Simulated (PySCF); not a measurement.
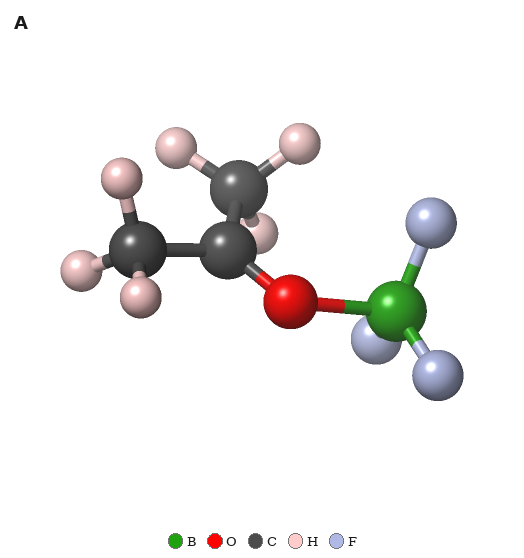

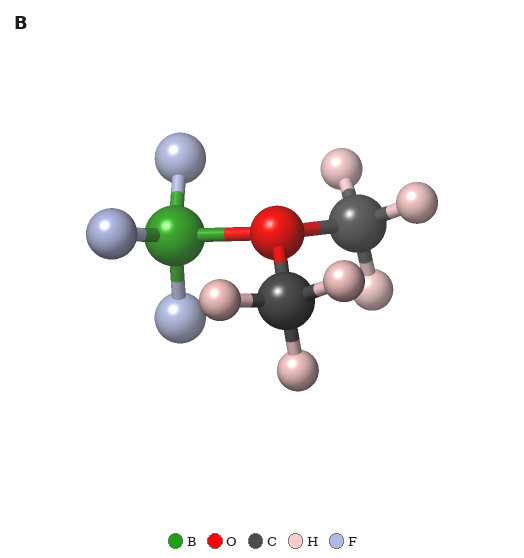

Two related species, optimised with PBE0-D3(BJ)/def2-SVP; properties computed with PySCF 2.14.0. Both: charge 0, singlet.

What are A and B?

A is B(OCMe2)F3, B is B(OMe2)F3.

Compare them. With PBE0/pcSseg-1: dipole moment (D), HOMO–LUMO gap (eV), HOMO energy (Kohn–Sham orbital) (eV), shielding of B (ppm), Hirshfeld charge of B (e), IAO charge of B (e). With CAM-B3LYP/def2-SVPD: lowest vertical singlet excitation (eV), mean static polarisability (bohr³). With PBE0-D3(BJ)/def2-SVP: mean B–F length (Å), mean B–O length (Å).

```json
{"quantity": "dipole moment (D)", "A": "7.32", "B": "5.46"}
{"quantity": "HOMO–LUMO gap (eV)", "A": "7.36", "B": "10.53"}
{"quantity": "HOMO energy (Kohn–Sham orbital) (eV)", "A": "−9.62", "B": "−9.59"}
{"quantity": "shielding of B (ppm)", "A": "99.9", "B": "100.5"}
{"quantity": "Hirshfeld charge of B (e)", "A": "0.26", "B": "0.27"}
{"quantity": "IAO charge of B (e)", "A": "0.81", "B": "0.81"}
{"quantity": "lowest vertical singlet excitation (eV)", "A": "5.30", "B": "8.82"}
{"quantity": "mean static polarisability (bohr³)", "A": "55.8", "B": "46.3"}
{"quantity": "mean B–F length (Å)", "A": "1.357", "B": "1.354"}
{"quantity": "mean B–O length (Å)", "A": "1.676", "B": "1.693"}
```

Each is one conformer, and no frequency run is at hand to confirm it as a minimum.

Wall times with 13 to 14 atoms in the input: PBE0/pcSseg-1 NMR shielding (2 runs), 57 to 71 s each; TDDFT CAM-B3LYP/def2-SVPD (2 runs), 1.8 to 2.3 min each; PBE0-D3(BJ)/def2-SVP geometry optimisation (2 runs), 3.8 to 4.8 min each. They ran on one thread of Intel Xeon at 2.5 GHz. The times give a sense of scale, and aren't a controlled comparison. The hosts were shared with other jobs.
